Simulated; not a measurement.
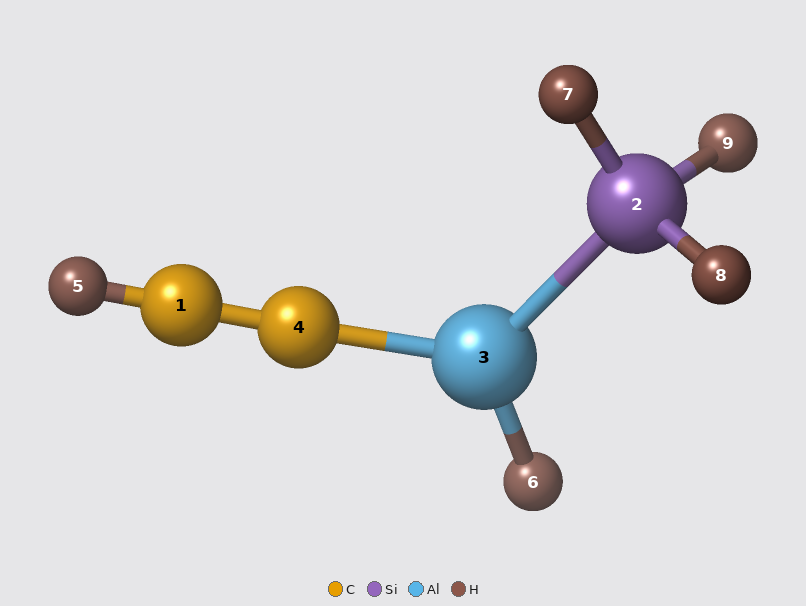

Numbered structure. The geometry was computed by an optimisation with PBE0-D4/def2-TZVP. No frequency run is at hand to confirm it as a minimum.

Describe the coordination of atom 3.

Al3 has 3 neighbours (Si2 at 2.45, C4 at 1.91, H6 at 1.58 Å); the arrangement is trigonal planar.

How are the neighbours of atom 2 arranged?

Si2 has 4 neighbours (Al3 at 2.45, H7 at 1.49, H8 at 1.49, H9 at 1.49 Å); the arrangement is tetrahedral.

What is the geometry at C4?

C4 has 2 neighbours (C1 at 1.21, Al3 at 1.91 Å); the arrangement is linear.

Describe the coordination of atom 1.

C1 has 2 neighbours (C4 at 1.21, H5 at 1.07 Å); the arrangement is linear.

Run time: the PBE0-D4/def2-TZVP run behind this (9 atoms in its input) took 19 s (wall time) on 2 threads of Arm Neoverse V2. The host was shared, so the time is rough. The program was a development build.
